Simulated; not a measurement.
# Transmission past a defect: Ir wire along [110], 4 atoms a period, vacancy of one Ir

Aim: how much does this defect scatter, and at which energies?

Program: an electronic-structure code. Level of theory: DFT PBE, plane waves, PAW; relaxation of a wire's period, in the first sound run; inputs show where later runs differ. Results are calculated unless marked as measured.

### 1. Starting point

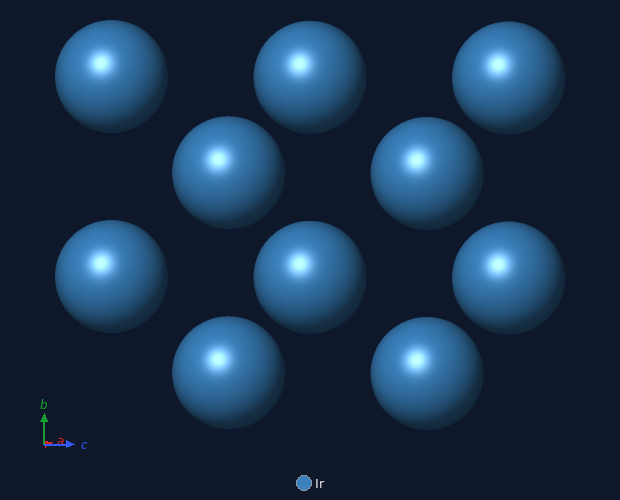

Start, viewed from the side, with the c axis across the page; iridium blue. 1×1×2 cells are drawn. Some periodic images of atoms are drawn too.

The cell holds 4 atoms: 4 Ir. Cell: a = 8.735 Å, b = 10.905 Å, c = 2.737 Å, α = 90.0°, β = 90.0°, γ = 90.0°. Vacuum lies along a and b. The structure's axis is c.

### 2. Relaxation of atoms and period

Band widths follow the bond lengths, so the wire is relaxed first. The atoms and the third cell vector are free; the box across stays fixed as vacuum. Moments are seeded so that a magnetic state can form if it lies lower. A Fermi-Dirac smearing is set since the result may be a metal. The pressure printed is a third of the stress's trace over the whole box, vacuum included; only the stress along the axis is relaxed.

File input.yaml:

```yaml
crystal:
  lattice:
    - [8.735, 0.0, 0.0]
    - [0.0, 10.905, 0.0]
    - [0.0, 0.0, 2.7365032432]
  atoms:
    - { symbol: Ir, position: [0.389238695, 0.437253702, 0.0], spin: 0.8 }
    - { symbol: Ir, position: [0.610761305, 0.311783586, 0.5], spin: 0.8 }
    - { symbol: Ir, position: [0.610761305, 0.562723819, 0.5], spin: 0.8 }
    - { symbol: Ir, position: [0.389238695, 0.688193935, 0.0], spin: 0.8 }
magnetization:
  spin_polarized: true
kpoints:
  mp_grid: { grid: [1, 1, 30] }
scf:
  occupations: { method: fermi_dirac, width: 0.05 }
hamiltonian:
  xc: pbe
relax:
  cell: { fix: [a, b, alpha, beta, gamma] }
  max_steps: 60
```

Launch:

```bash
> dft run input.yaml --threads 4 --pin off --max-ram 16384MiB --backend cpu --events-out ev --progress --plain --runs-dir out
```

Numbers of over 12 decimals in the logs are rounded to 6 here.

The log of the run:

```text
Engine: dft, aarch64-unknown-linux-gnu
Pseudopotentials: kind: paw
Pseudopotential: Ir, paw, valence charge 17, recommended cutoff 420 eV (normal), Ir.paw
Functional definition: PBE
  parameter kappa = 0.804
  parameter beta = 0.066725
  exchange = pbe_x(kappa = kappa, mu = beta*pi^2/3)
  correlation = pbe_c(beta = beta)
Crystal: 4 atoms, lattice volume = 260.666 Å³
Basis set: ecut = 420 eV, 5109 PW (Γ), exchange–correlation on 120×150×40 points (8 copies of the dense FFT grid, shifted against one another)
Bands: 43, of which v1, the nominal top of the filled ones, is band 34 counted from 1 (33 counted from 0)
Symmetry: 4 space group operations
Space group: P21/m (ITA 11), of the structure as read, at distance tolerance 6.4e-5 Å
Magnetic group: BNS 11.50 (UNI 57), of the structure as read, at distance tolerance 6.4e-5 Å
k-points: 16 of 30
Non-local potential: Ir, projectors of the file, l = 0: 3, l = 1: 2, l = 2: 2, l = 3: 1
PAW form: soft (Blöchl's): semilocal exchange-correlation on the pseudo side does not see the compensation charge
PAW one-centre angular grid: Ir, 590 points (default); XC on 64 Gauss nodes
Initial density: superposition of atomic densities (neutral atoms: chi_scale 0, normalization atom)
Starting moments: Σ|m| = 3.2 μB on 4 of 4 sites
Initial wavefunctions: pseudopotential atomic-orbital guess
Functional: x = pbe(κ = 0.804, μ = 0.219515), c = pbe(β = 0.066725)
SCF iter   1: F=—  HF=-47731.168938 eV  |F-HF|=—  |Δ(HF+E_count)|=         —  Δρ=1.36e-2 (↑1.21e-2 ↓1.36e-2)  dr2=3.81e0  dr2_m=6.98e-2  M=2.810 μB ∫|m|=2.818 μB  β_m=0.30  ethr=3.10e-3  ⟨swp⟩=7.9  Hψ=5823  notcnv=0  defer=3
Mixer restart at iter 1: flushing history
preconditioner: auto → LDOS  [metal: Δε(μ)=0.023 eV  Ē_g=4.944 eV  σ=0.050 eV  W_gap=0.12  n_scr=32 (ndim 8)  ℏωp=13.8 eV  f_vac=0.579  D(μ)=9.02/eV (n_scr^D=68)]
spin=Collinear: LDOS preconditioning applied to the charge; magnetization (m = ρ↑ − ρ↓) channel mixes plain (no charge-response kernel on spin).
SCF iter   2: F=—  HF=-47731.084859 eV  |F-HF|=—  |Δ(HF+E_count)|=   8.41e-2  Δρ=8.20e-3 (↑7.73e-3 ↓8.20e-3)  dr2=6.81e-1  dr2_m=4.51e-2  M=2.799 μB ∫|m|=2.812 μB  β_m=0.39  ethr=3.10e-3  ⟨swp⟩=2.0  Hψ=2453  notcnv=0  defer=26
SCF iter   3: F=—  HF=-47731.476914 eV  |F-HF|=—  |Δ(HF+E_count)|=   3.92e-1  Δρ=4.27e-3 (↑4.27e-3 ↓4.11e-3)  dr2=7.76e-2  dr2_m=1.58e-2  M=2.761 μB ∫|m|=2.791 μB  β_m=0.60  ethr=1.00e-3  ⟨swp⟩=2.2  Hψ=2122  notcnv=0  defer=26
SCF iter   4: F=—  HF=-47731.668107 eV  |F-HF|=—  |Δ(HF+E_count)|=         —  Δρ=2.32e-3 (↑2.32e-3 ↓2.31e-3)  dr2=7.50e-3  dr2_m=1.04e-2  M=2.451 μB ∫|m|=2.504 μB  β_m=0.60  ethr=1.14e-4  ⟨swp⟩=2.5  Hψ=2340  notcnv=0  defer=27
SCF iter   5: F=—  HF=-47731.674383 eV  |F-HF|=—  |Δ(HF+E_count)|=   6.28e-3  Δρ=1.28e-3 (↑1.24e-3 ↓1.28e-3)  dr2=1.04e-3  dr2_m=3.34e-3  M=2.395 μB ∫|m|=2.451 μB  β_m=0.80  ethr=1.10e-5  ⟨swp⟩=2.5  Hψ=2348  notcnv=0  defer=27
SCF iter   6: F=—  HF=-47731.676631 eV  |F-HF|=—  |Δ(HF+E_count)|=   2.25e-3  Δρ=3.91e-4 (↑3.79e-4 ↓3.91e-4)  dr2=6.20e-4  dr2_m=2.76e-4  M=2.304 μB ∫|m|=2.358 μB  β_m=0.74  ethr=1.52e-6  ⟨swp⟩=2.2  Hψ=2733  notcnv=0  defer=27
SCF iter   7: F=—  HF=-47731.676590 eV  |F-HF|=—  |Δ(HF+E_count)|=   4.05e-5  Δρ=1.88e-4 (↑1.88e-4 ↓1.86e-4)  dr2=7.62e-5  dr2_m=7.06e-5  M=2.284 μB ∫|m|=2.337 μB  β_m=0.87  ethr=9.11e-7  ⟨swp⟩=2.4  Hψ=2345  notcnv=0  defer=27
SCF iter   8: F=—  HF=-47731.676648 eV  |F-HF|=—  |Δ(HF+E_count)|=   5.79e-5  Δρ=6.06e-5 (↑6.06e-5 ↓5.75e-5)  dr2=2.99e-5  dr2_m=4.53e-6  M=2.263 μB ∫|m|=2.313 μB  β_m=0.84  ethr=1.12e-7  ⟨swp⟩=2.4  Hψ=2724  notcnv=0  defer=27
SCF iter   9: F=—  HF=-47731.676652 eV  |F-HF|=—  |Δ(HF+E_count)|=   3.46e-6  Δρ=2.62e-5 (↑2.62e-5 ↓2.54e-5)  dr2=3.47e-6  dr2_m=1.11e-6  M=2.257 μB ∫|m|=2.307 μB  β_m=0.86  ethr=4.39e-8  ⟨swp⟩=2.3  Hψ=2293  notcnv=0  defer=27
SCF iter  10: F=—  HF=-47731.676653 eV  |F-HF|=—  |Δ(HF+E_count)|=   1.85e-6  Δρ=1.29e-5 (↑1.29e-5 ↓1.21e-5)  dr2=2.96e-7  dr2_m=2.78e-7  M=2.255 μB ∫|m|=2.305 μB  β_m=0.87  ethr=5.10e-9  ⟨swp⟩=2.0  Hψ=2037  notcnv=0  defer=27
SCF iter  11: F=—  HF=-47731.676654 eV  |F-HF|=—  |Δ(HF+E_count)|=   3.27e-7  Δρ=4.74e-6 (↑4.74e-6 ↓4.28e-6)  dr2=6.98e-8  dr2_m=3.96e-8  M=2.254 μB ∫|m|=2.304 μB  β_m=0.93  ethr=4.35e-10  ⟨swp⟩=2.5  Hψ=2972  notcnv=0  defer=27
SCF iter  12: F=—  HF=-47731.676654 eV  |F-HF|=—  |Δ(HF+E_count)|=   6.95e-8  Δρ=1.97e-6 (↑1.97e-6 ↓1.66e-6)  dr2=4.67e-8  dr2_m=3.89e-9  M=2.254 μB ∫|m|=2.304 μB  β_m=0.78  ethr=1.03e-10  ⟨swp⟩=2.8  Hψ=2782  notcnv=0  defer=27
SCF iter  13: F=-47731.676654 eV  HF=-47731.676654 eV  |F-HF|=2.60e-9  |Δ(HF+E_count)|=   8.70e-9  Δρ=1.03e-6 (↑7.50e-7 ↓1.03e-6)  dr2=5.01e-9  dr2_m=1.13e-9  M=2.254 μB ∫|m|=2.304 μB  ethr=6.86e-11  ⟨swp⟩=2.1  Hψ=4346  notcnv=0
SCF 1 converged in 13 iterations: F = -47731.676654 eV  dr2 = 5.01e-9
  greatest PAW one-centre occupation: 1.000 electrons in one spin orbital (limit 2), on the Ir atom at site 2 (counted from 0), in its partial waves of l = 0
relax step   1: F+E_penalty+E_count = -47731.67665377 eV  Δ(F+E_penalty+E_count) = +0.000e0 eV  max|allowed force component| = 2.293e0 eV/Å  Δτ_max = 0.0000 Å  P = -6.977 GPa  Ω = 260.666 Å³  fix = [a, b, alpha, beta, gamma]  reactions: a -4.023, b -6.439 GPa; gamma -1.700 GPa/rad  (13 SCF iters, dr2 threshold 1.00e-7 eV, accepted)
Crystal: 4 atoms, lattice volume = 251.285 Å³
Basis set: ecut = 420 eV, 4953 PW (Γ), exchange–correlation on 120×150×40 points (8 copies of the dense FFT grid, shifted against one another)
Initial density: handed on by an earlier stage of this run
Starting moments: Σ|m| = 3.2 μB on 4 of 4 sites; this step starts from the density that it was given
Initial wavefunctions: those handed on with the density
iter 1 solved again at ethr=5.80e-4 eV; its pass at ethr=3.10e-3 eV (dr2=3.95e-1 eV) is discarded
SCF iter   1: F=—  HF=-47732.527176 eV  |F-HF|=—  |Δ(HF+E_count)|=         —  Δρ=9.68e-3 (↑9.13e-3 ↓9.68e-3)  dr2=4.03e-1  dr2_m=9.21e-2  M=1.746 μB ∫|m|=1.774 μB  β_m=0.30  ethr=5.80e-4  ⟨swp⟩=1.4  Hψ=7024  notcnv=0
preconditioner: auto → LDOS  [metal: Δε(μ)=0.021 eV  Ē_g=5.814 eV  σ=0.050 eV  W_gap=0.10  n_scr=32 (ndim 8)  ℏωp=14.1 eV  f_vac=0.622  D(μ)=7.21/eV (n_scr^D=40)]
spin=Collinear: LDOS preconditioning applied to the charge; magnetization (m = ρ↑ − ρ↓) channel mixes plain (no charge-response kernel on spin).
SCF iter   2: F=—  HF=-47732.474307 eV  |F-HF|=—  |Δ(HF+E_count)|=   5.29e-2  Δρ=6.24e-3 (↑6.17e-3 ↓6.24e-3)  dr2=9.14e-2  dr2_m=4.51e-2  M=1.777 μB ∫|m|=1.804 μB  β_m=0.44  ethr=5.80e-4  ⟨swp⟩=2.1  Hψ=2202  notcnv=0
[...]
relax step  17: F+E_penalty+E_count = -47732.91257287 eV  Δ(F+E_penalty+E_count) = -1.714e-4 eV  max|allowed force component| = 5.475e-3 eV/Å  Δτ_max = 0.0413 Å  P = -0.025 GPa  Ω = 241.119 Å³  energy of the carried Pulay correction = +1.953e-3 eV  fix = [a, b, alpha, beta, gamma]  reactions: a -0.087, b +0.010 GPa; gamma -0.004 GPa/rad  (9 SCF iters, dr2 threshold 2.32e-7 eV, accepted)
relax step  18: F+E_penalty+E_count = -47732.91265863 eV  Δ(F+E_penalty+E_count) = -8.576e-5 eV  max|allowed force component| = 9.080e-3 eV/Å  Δτ_max = 0.0221 Å  P = -0.041 GPa  Ω = 241.129 Å³  energy of the carried Pulay correction = +1.952e-3 eV  fix = [a, b, alpha, beta, gamma]  reactions: a -0.103, b -0.009 GPa; gamma -0.013 GPa/rad  (12 SCF iters, accepted)
relax step  19: F+E_penalty+E_count = -47732.91273757 eV  Δ(F+E_penalty+E_count) = -7.895e-5 eV  max|allowed force component| = 2.668e-2 eV/Å  Δτ_max = 0.0585 Å  P = -0.084 GPa  Ω = 241.128 Å³  energy of the carried Pulay correction = +1.952e-3 eV  fix = [a, b, alpha, beta, gamma]  reactions: a -0.149, b -0.068 GPa; gamma -0.034 GPa/rad  (13 SCF iters, accepted)
relax step  20: F+E_penalty+E_count = -47732.91281315 eV  Δ(F+E_penalty+E_count) = -7.558e-5 eV  max|allowed force component| = 6.027e-3 eV/Å  Δτ_max = 0.0048 Å  P = -0.028 GPa  Ω = 241.128 Å³  energy of the carried Pulay correction = +1.952e-3 eV  fix = [a, b, alpha, beta, gamma]  reactions: a -0.093, b +0.002 GPa; gamma -0.016 GPa/rad  (7 SCF iters, dr2 threshold 4.45e-8 eV, accepted)
Basis set: ecut = 420 eV, 4737 PW (Γ), exchange–correlation on 120×150×36 points (8 copies of the dense FFT grid, shifted against one another)
Initial wavefunctions: pseudopotential atomic-orbital guess (no wavefunctions were taken with the density)
iter 1 solved again at ethr=1.88e-6 eV; its pass at ethr=3.10e-3 eV (dr2=1.28e-3 eV) is discarded
SCF iter   1: F=—  HF=-47732.909237 eV  |F-HF|=—  |Δ(HF+E_count)|=         —  Δρ=9.90e-5 (↑9.90e-5 ↓9.44e-5)  dr2=2.16e-5  dr2_m=1.05e-7  M=1.525 μB ∫|m|=1.547 μB  β_m=0.65  ethr=1.88e-6  ⟨swp⟩=3.6  Hψ=9972  notcnv=0
preconditioner: auto → LDOS  [metal: Δε(μ)=0.017 eV  Ē_g=5.656 eV  σ=0.050 eV  W_gap=0.08  n_scr=20 (ndim 8)  ℏωp=14.3 eV  f_vac=0.605  D(μ)=7.17/eV (n_scr^D=42)]
spin=Collinear: LDOS preconditioning applied to the charge; magnetization (m = ρ↑ − ρ↓) channel mixes plain (no charge-response kernel on spin).
SCF iter   2: F=—  HF=-47732.909139 eV  |F-HF|=—  |Δ(HF+E_count)|=   9.77e-5  Δρ=3.19e-5 (↑3.19e-5 ↓3.07e-5)  dr2=1.82e-6  dr2_m=1.83e-8  M=1.525 μB ∫|m|=1.547 μB  β_m=0.57  ethr=3.18e-8  ⟨swp⟩=2.9  Hψ=2707  notcnv=0
SCF iter   3: F=—  HF=-47732.909142 eV  |F-HF|=—  |Δ(HF+E_count)|=   2.26e-6  Δρ=8.04e-6 (↑8.04e-6 ↓7.58e-6)  dr2=1.98e-7  dr2_m=1.37e-8  M=1.525 μB ∫|m|=1.547 μB  β_m=0.65  ethr=2.68e-9  ⟨swp⟩=2.1  Hψ=1970  notcnv=0
SCF iter   4: F=—  HF=-47732.909142 eV  |F-HF|=—  |Δ(HF+E_count)|=   1.77e-7  Δρ=2.26e-6 (↑2.26e-6 ↓2.07e-6)  dr2=1.35e-8  dr2_m=5.22e-9  M=1.525 μB ∫|m|=1.547 μB  β_m=0.82  ethr=2.92e-10  ⟨swp⟩=2.0  Hψ=1968  notcnv=0
SCF iter   5: F=—  HF=-47732.909142 eV  |F-HF|=—  |Δ(HF+E_count)|=   1.96e-8  Δρ=7.14e-7 (↑7.14e-7 ↓6.56e-7)  dr2=1.08e-9  dr2_m=8.66e-10  M=1.525 μB ∫|m|=1.547 μB  β_m=0.87  ethr=1.98e-11  ⟨swp⟩=3.2  Hψ=2867  notcnv=0
SCF iter   6: F=—  HF=-47732.909142 eV  |F-HF|=—  |Δ(HF+E_count)|=  9.53e-10  Δρ=3.59e-7 (↑3.59e-7 ↓3.52e-7)  dr2=3.82e-10  dr2_m=2.34e-10  M=1.526 μB ∫|m|=1.547 μB  β_m=0.94  ethr=1.58e-12  ⟨swp⟩=3.3  Hψ=3081  notcnv=0
SCF iter   7: F=—  HF=-47732.909142 eV  |F-HF|=—  |Δ(HF+E_count)|=  2.18e-10  Δρ=2.07e-7 (↑1.87e-7 ↓2.07e-7)  dr2=3.39e-10  dr2_m=5.76e-11  M=1.526 μB ∫|m|=1.547 μB  β_m=0.87  ethr=1.00e-12  ⟨swp⟩=2.6  Hψ=2541  notcnv=0
SCF iter   8: F=—  HF=-47732.909142 eV  |F-HF|=—  |Δ(HF+E_count)|=  3.64e-11  Δρ=7.05e-8 (↑5.72e-8 ↓7.05e-8)  dr2=2.06e-11  dr2_m=6.48e-12  M=1.526 μB ∫|m|=1.547 μB  β_m=0.89  ethr=1.00e-12  ⟨swp⟩=2.0  Hψ=1954  notcnv=0
SCF iter   9: F=-47732.909142 eV  HF=-47732.909142 eV  |F-HF|=2.91e-11  |Δ(HF+E_count)|=  7.28e-12  Δρ=3.07e-8 (↑3.07e-8 ↓2.84e-8)  dr2=1.70e-11  dr2_m=4.07e-13  M=1.526 μB ∫|m|=1.547 μB  ethr=1.00e-12  ⟨swp⟩=4.0  Hψ=4973  notcnv=0
SCF 21 converged in 9 iterations: F = -47732.909142 eV  dr2 = 1.70e-11
relax step  21: F+E_penalty+E_count = -47732.90914194 eV  Δ(F+E_penalty+E_count) = +3.671e-3 eV  max|allowed force component| = 6.125e-3 eV/Å  Δτ_max = 0.0000 Å  P = -0.017 GPa  Ω = 241.128 Å³  fix = [a, b, alpha, beta, gamma]  reactions: a -0.085, b +0.009 GPa; gamma -0.014 GPa/rad  stress off target by 2.54e-2 GPa on what of the cell is left free  SCF on the basis re-selected at this cell (its energy is not comparable with the rows above)  (9 SCF iters)
basis re-selected at this cell: Δ(F+E_penalty+E_count) = +3.671e-3 eV, ΔP = +0.011 GPa vs the last step (what re-selecting the basis moved, of the pressure what is left beyond the Pulay correction that the steps carried, after the strain that the cell walked since its last selection, with what the two solves' SCF thresholds leave and, on support functions, any second-order correction that the steps lacked; it is no measure of the basis error at this ecutwfc). The dense FFT grid was sized anew with the basis: this SCF ran on 60×75×18 points, the steps before it on 60×75×20, so part of this shift can come from that change (see relax.cell in the input reference). [rest of the remark cut]
SCF converged after 9 iterations
Magnetization: 1.5256 μB (34.7628 up, 33.2372 down)
Absolute magnetization: 1.5475 μB (∫|ρ↑−ρ↓|, with the PAW one-centre terms)
Spin contamination: 0.0165 ħ² per cell (⟨S²⟩ above its minimum at these occupations)
Per-site moments (μB) at R_I (Å): [(0.336874, 1.034641), (0.286112, 1.034641), (0.336874, 1.034641), (0.286112, 1.034641)]
Free energy (F): -47732.909142 eV
Harris-Foulkes:  -47732.909142 eV  (|F-HF|=2.91e-11)
Internal energy: -47732.849795 eV  (E = F + TS)
E sigma→0 (E₀):  -47732.879468 eV
Entropy (-TS):   -0.059347 eV (-14.837 meV/atom)
Fermi energy:    2.129970 eV
--- Per-component energies (eV) ---
  E_band       = -1873.656155
  E_kinetic    = 2485.011446
  E_local      = -27117.608377  (includes V_loc(G=0)·N_el)
  E_nonlocal   = 298.762921
  E_hartree    = 12289.069320
  E_xc         = -1062.298732
  E_vxc        = -1186.909380  (∫ρ·V_xc dr)
  E_paw        = -36895.992645  (= ΣΔE_a)
  E_vpaw       = -931.051936  (= ΣTr[D̂ρ^β])
  E_aug_tail   = 0.000254  (compensation charges beyond the density's cutoff)
  E_ewald      = 2270.206018
  E_smearing   = -0.059347  (= −TS)
  E_closure    = 0.000000  (closes the sum)
  Σ components = -47732.909142   (vs F -47732.909142, Δ=0.00e0)
--- Forces (eV/Å), atoms counted from 1 ---
  atom   1  Ir     0.00036349     0.00172974     0.00000000
  atom   2  Ir    -0.00432190     0.00612457     0.00000000
  atom   3  Ir    -0.00036349    -0.00172974     0.00000000
  atom   4  Ir     0.00432190    -0.00612457     0.00000000
  max |Σ_I F_I| component: 0.00e0 eV/Å
--- Stress (GPa, compression-positive) ---
       -0.085374       0.013798       0.000000
        0.013798       0.008801       0.000000
        0.000000       0.000000       0.025411
  P = ⅓ Tr σ = -0.0171 GPa (-0.171 kbar)
--- Relaxed structure (20 steps of the walk, 18 accepted, 1 SCFs on fresh bases) ---
  F+E_penalty+E_count = -47732.90914194 eV   max|allowed force component| = 6.125e-3 eV/Å   (the final SCF, on the basis selected at the relaxed cell)
  cell:  # Å, volume = 241.1276 Å³
    - [8.735, 0, 0.0]
    - [0, 10.905, 0.0]
    - [0.0, 0.0, 2.531385]
  atoms:
    - { symbol: Ir, position: [0.414421, 0.415066, 0.0] }
    - { symbol: Ir, position: [0.672076, 0.365588, 0.5] }
    - { symbol: Ir, position: [0.585579, 0.584911, 0.5] }
    - { symbol: Ir, position: [0.327924, 0.634390, 0.0] }
```

Elapsed: 4.5 min, on 4 threads of Arm Neoverse N1, shared host; peak memory 0.74 GiB.

Step by step:

| step | energy less that of the first step (eV) | largest force component (eV/Å) | pressure (GPa) | volume (Å³) |
| --- | --- | --- | --- | --- |
| 1 | 0.0000 | 2.2931 | -6.98 | 260.67 |
| 2 | -0.8198 | 2.3676 | 2.04 | 251.28 |
| 3 | -1.1766 | 0.4944 | -0.89 | 243.61 |
| 4 | -1.2161 | 0.2384 | 0.03 | 241.27 |
| 5 | -1.2268 | 0.0714 | 0.10 | 241.19 |
| 6 | -1.2297 | 0.0967 | -0.21 | 241.14 |
| 7 | -1.2302 | 0.0420 | -0.07 | 241.14 |
| 8 | -1.2319 | 0.0061 | -0.01 | 241.14 |
| 9 | -1.2289 | 0.2269 | -0.55 | 241.13 |
| 10 | -1.2327 | 0.0120 | 0.01 | 241.13 |
| 11 | -1.2338 | 0.0568 | -0.14 | 241.11 |
| 12 | -1.2342 | 0.0575 | -0.15 | 241.15 |
| 13 | -1.2353 | 0.0137 | -0.01 | 241.14 |
| 14 | -1.2341 | 0.1379 | -0.33 | 241.05 |
| 15 | -1.2355 | 0.0154 | -0.01 | 241.16 |
| 16 | -1.2357 | 0.0609 | -0.15 | 241.14 |
| 17 | -1.2359 | 0.0055 | -0.03 | 241.12 |
| 18 | -1.2360 | 0.0091 | -0.04 | 241.13 |
| 19 | -1.2361 | 0.0267 | -0.08 | 241.13 |
| 20 | -1.2362 | 0.0060 | -0.03 | 241.13 |
| 21* | -1.2325 | 0.0061 | -0.02 | 241.13 |

Relaxation steps marked * repeat the geometry before them on a plane-wave basis chosen anew for their cell, so energy and pressure can jump there. Relaxation steps 9, 14 were tried and not accepted.

Forces are held to the 4 operations that the run works with; a distortion that breaks them can't arise in this run.

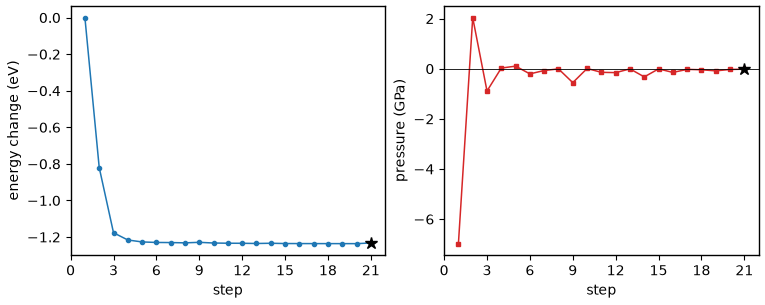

Energy and pressure along the relaxation. Stars mark steps on a basis chosen anew.

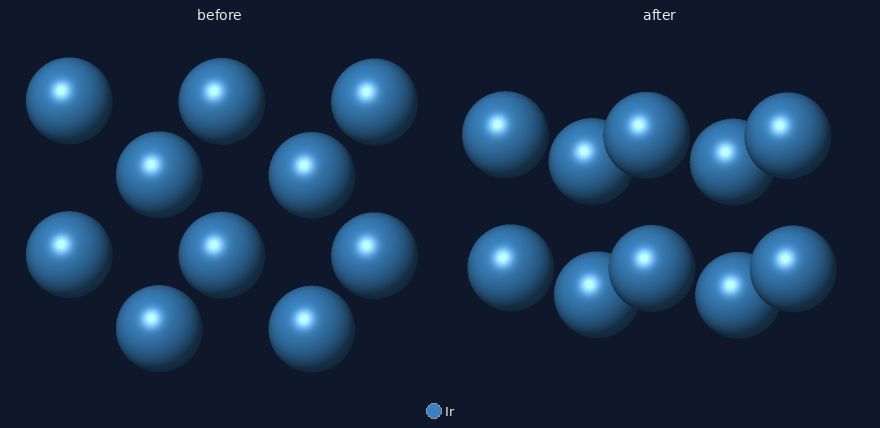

The structure before and after the relaxation, drawn at the same scale.

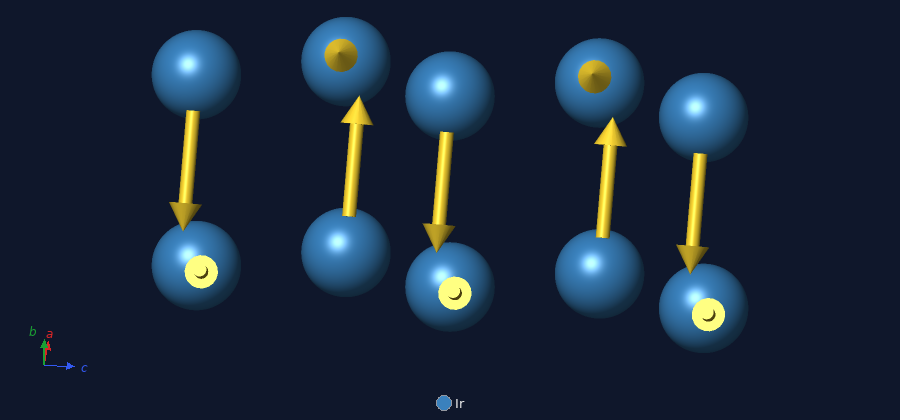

Displacements in the relaxation, exaggerated, measured against the changing cell; the longest in the cell stands for 0.79 Å. 1×1×2 cells are drawn. Some periodic images of atoms are drawn too.

| cell as run | before | after | change |
| --- | --- | --- | --- |
| c (Å) | 2.737 | 2.531 | -7.5 % |

The atoms that moved most (Å, along periodic axes as changes of fractional coordinates times the final cell, across vacuum about the mean position):

| atom | dx | dy | dz | length |
| --- | --- | --- | --- | --- |
| Ir2 | 0.536 | 0.587 | 0.000 | 0.794 |
| Ir4 | -0.536 | -0.587 | 0.000 | 0.794 |
| Ir1 | 0.220 | -0.242 | 0.000 | 0.327 |
| Ir3 | -0.220 | 0.242 | 0.000 | 0.327 |

Final coordinates:

```xyz
4
Lattice="8.7350 0.0000 0.0000 0.0000 10.9050 0.0000 0.0000 0.0000 2.5314" Properties=species:S:1:pos:R:3
Ir    3.6200    4.5263    0.0000
Ir    5.8706    3.9867    1.2657
Ir    5.1150    6.3785    1.2657
Ir    2.8644    6.9180    0.0000
```

This step gave:

| Property | Result |
| --- | --- |
| energy at zero smearing | -47732.8795 eV |
| total moment | 1.526 μB |
| absolute moment | 1.548 μB |
| cell length along the wire | 2.531 Å |

[end of part 1 of 5]

[Logs are printed without paths, hosts, clocks, repeated set-up lines and the standing remarks that a program may print on its own settings, such as how far it seeks lower states.]

[Hosts, paths, dates, database ids (printed as entryN), source tags and the programs' standing remarks are cut or masked in the printed files.]
